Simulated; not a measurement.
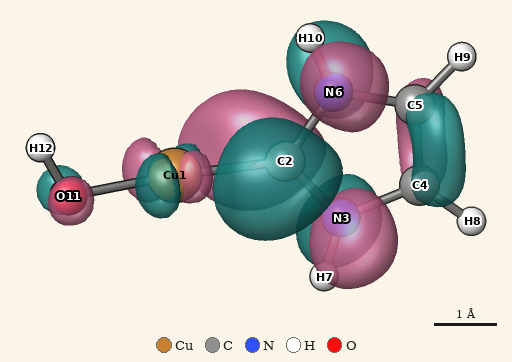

Figure. C₃H₅CuN₂O. The LUMO at ±0.1 Å⁻³ᐟ² (teal and pink are the two phases), seen at a tilt.

Geometry: r2SCAN-D4/def2-SVP.

Method: RKS PBE0-D4/def2-TZVP.

Input file:

```
crystal:
  periodic: [false, false, false]
  atoms:
    - {symbol: Cu, position_ang: [0.008802, -0.141961, -2.143321]}
    - {symbol: C, position_ang: [-0.035534, -0.036446, -0.309771]}
    - {symbol: N, position_ang: [-1.051639, -0.373552, 0.542185]}
    - {symbol: C, position_ang: [-0.736581, -0.158607, 1.871715]}
    - {symbol: C, position_ang: [0.534892, 0.332996, 1.881981]}
    - {symbol: N, position_ang: [0.929241, 0.397157, 0.557511]}
    - {symbol: H, position_ang: [-1.934295, -0.737784, 0.204104]}
    - {symbol: H, position_ang: [-1.424686, -0.369210, 2.686215]}
    - {symbol: H, position_ang: [1.174222, 0.636119, 2.706934]}
    - {symbol: H, position_ang: [1.830956, 0.724732, 0.233120]}
    - {symbol: O, position_ang: [-0.058922, -0.285807, -3.910671]}
    - {symbol: H, position_ang: [0.763534, 0.012373, -4.320003]}
basis:
  gaussian: {orbitals: def2-TZVP, initial_orbitals: start.molden}
hamiltonian: {xc: pbe0, dispersion: d4}
scf: {omitted_lower_state_checks: [starts]}
output: {orbitals: {seedname: orbitals}}
```

Launched as:

```sh
dft run in.yaml --threads 4 --pin off --events-out ev --progress --plain --max-ram 8704MiB
```

> Describe this orbital and give its energy.

By Hirshfeld shares it lies mainly on C2 (about 40 %), Cu1 (about 15 %), N6 (about 15 %) and N3 (about 15 %); it changes sign across the molecular plane (π type); π-bonding across Cu1–C2; π-antibonding (a node) across C2–N3 and C2–N6. Its energy is −0.32 eV.

The PBE0-D4/def2-TZVP single point behind this (12 atoms in its input) took 4.5 s (wall time) on 4 threads of Intel Xeon Platinum 8223CL. The host was shared, and the program was a development build.
